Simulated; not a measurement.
# The crystal structure of PtC

PtC (space group Cmc2₁, No. 36); a = 3.080 Å, b = 16.747 Å and c = 5.686 Å. The picture shows the structure after relaxing cell and atoms with LDA.

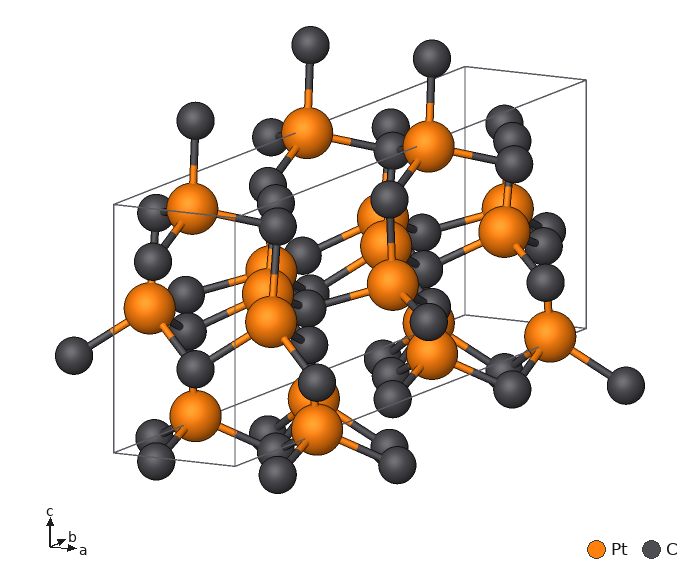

The frame is the conventional cell. Atoms beyond the cell are drawn where they complete the neighbours of those inside.

Of the 12 Pt atoms in the cell, 8 have four C neighbours, 1.98–2.06 Å away, at the corners of a distorted tetrahedron. The other 4 have four C neighbours, three at 2.01–2.02 Å and one at 2.15 Å. Each C is bound to four Pt. Taken together, the bonds run through the whole crystal in three dimensions.

With 12 formula units in a cell of 293.3 Å³ the density is 14.07 g/cm³. This arrangement was built for the calculation; it isn't taken from a measured crystal.

Cost of the run (cell relaxation, LDA, PtC, 12 atoms, k-mesh 10×6×10, cutoff 420 eV): 4.4 min of wall time on 4 threads of Intel Xeon Platinum 8488C (Sapphire Rapids), shared host.
